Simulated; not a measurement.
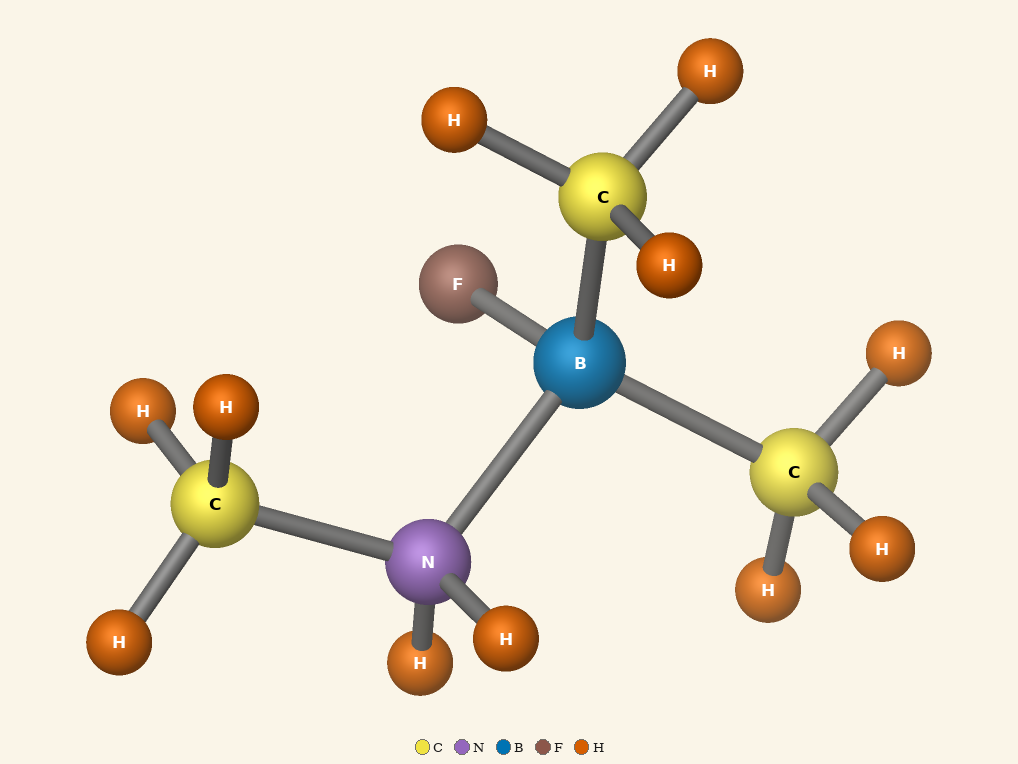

The picture shows the input geometry.

The calculation was set up as follows.

```yaml
crystal:
  periodic: [false, false, false]
  atoms:
    - {symbol: C, position_ang: [-1.531601, -1.329397, -0.494588]}
    - {symbol: N, position_ang: [-0.101644, -0.994447, -0.452422]}
    - {symbol: B, position_ang: [0.257070, 0.616626, -0.156393]}
    - {symbol: C, position_ang: [1.858897, 0.709267, -0.265828]}
    - {symbol: C, position_ang: [-0.375598, 1.014323, 1.265584]}
    - {symbol: F, position_ang: [-0.393054, 1.248017, -1.241138]}
    - {symbol: H, position_ang: [-1.692532, -2.359466, -0.816588]}
    - {symbol: H, position_ang: [-2.018191, -0.642835, -1.184713]}
    - {symbol: H, position_ang: [-1.956100, -1.187287, 0.497051]}
    - {symbol: H, position_ang: [0.380908, -1.561520, 0.238003]}
    - {symbol: H, position_ang: [0.328187, -1.199085, -1.350861]}
    - {symbol: H, position_ang: [2.383570, 0.136266, 0.508219]}
    - {symbol: H, position_ang: [2.176054, 1.749568, -0.147602]}
    - {symbol: H, position_ang: [2.240741, 0.378740, -1.240542]}
    - {symbol: H, position_ang: [-1.470632, 0.987980, 1.279202]}
    - {symbol: H, position_ang: [-0.015443, 0.390976, 2.093180]}
    - {symbol: H, position_ang: [-0.089531, 2.041972, 1.509436]}
basis:
  gaussian: {orbitals: def2-SVP}
hamiltonian: {xc: {name: r2SCAN}, dispersion: d3bj}
md: {timestep: 0.5 fs, n_steps: 30, ensemble: nvt_langevin, temperature: 700, initial_velocities: maxwell_boltzmann, friction: 0.01, seed: 330}
```

It was started with:

```sh
dft run in.yaml --threads 4 --pin off --events-out ev --progress --plain --max-ram 11315MiB
```

Output (its end):

```
mean field -8164.96747590 eV, -300.0570203257 hartree, gradient 2.2e-5 eV, S^2 0.000000; 1 other end points of the search recorded, 0 dependent functions left out
the calculation of the forces begins
reference -8164.96748713 eV, -300.0570207382 hartree; 25, 25 occupied and 114, 114 virtual orbitals, 1586 factors
md step    30: t =    15.00 fs  T =   460.5 K  F+E_penalty+E_count = -8165.06908171 eV  E_kin = 1.011830 eV  (30 SCF iters)
Total energy: -8165.06909294 eV, -300.0607546828 hartree
Atom 0 at    -1.530242    -1.384120    -0.514071 Å, force     0.736576     1.088544     0.467722 eV/Å
Atom 1 at    -0.044129    -0.997876    -0.461125 Å, force    -1.322451    -0.866388     1.171467 eV/Å
Atom 2 at     0.338622     0.751308    -0.144279 Å, force    -0.684411    -0.838469     0.986136 eV/Å
Atom 3 at     1.950357     0.756269    -0.285665 Å, force     0.370120    -0.446049     1.443963 eV/Å
Atom 4 at    -0.348887     1.103792     1.337519 Å, force    -0.561695    -0.174103    -0.613658 eV/Å
Atom 5 at    -0.411233     1.227537    -1.223465 Å, force     0.332256     0.628227    -0.144415 eV/Å
Atom 6 at    -1.660337    -2.450177    -0.756191 Å, force     0.110039    -0.070582     0.321619 eV/Å
Atom 7 at    -2.021322    -0.820151    -1.334582 Å, force     0.192879     0.124511     0.535851 eV/Å
Atom 8 at    -1.954566    -1.111024     0.507685 Å, force     0.218959    -0.372332    -1.299264 eV/Å
Atom 9 at     0.321198    -1.580941     0.333244 Å, force     0.250455     0.563838    -1.205043 eV/Å
Atom 10 at     0.381678    -1.256452    -1.362411 Å, force     0.206964    -0.053682     0.483185 eV/Å
Atom 11 at     2.471786    -0.061483     0.334190 Å, force    -0.737688     0.733030    -0.787696 eV/Å
Atom 12 at     2.510354     1.664810     0.020044 Å, force    -0.528177     0.068146     0.018584 eV/Å
Atom 13 at     2.200186     0.621212    -1.321084 Å, force     0.451097    -0.365503    -1.070882 eV/Å
Atom 14 at    -1.464193     1.347698     1.140991 Å, force     1.488209    -0.017770     0.418706 eV/Å
Atom 15 at    -0.380668     0.181356     2.031025 Å, force     0.405045     1.387914    -0.491249 eV/Å
Atom 16 at     0.196239     2.018254     1.787144 Å, force    -0.928177    -1.389333    -0.235027 eV/Å
Dipole moment:    -0.105210    -0.997923    -0.046264 e Å
```

Self-consistency was reached.

Time and hardware: the run behind this (17 atoms in its input) needed 86 s on 4 threads of Arm Neoverse V2. The host was shared, so the time is rough. The program was a development build.
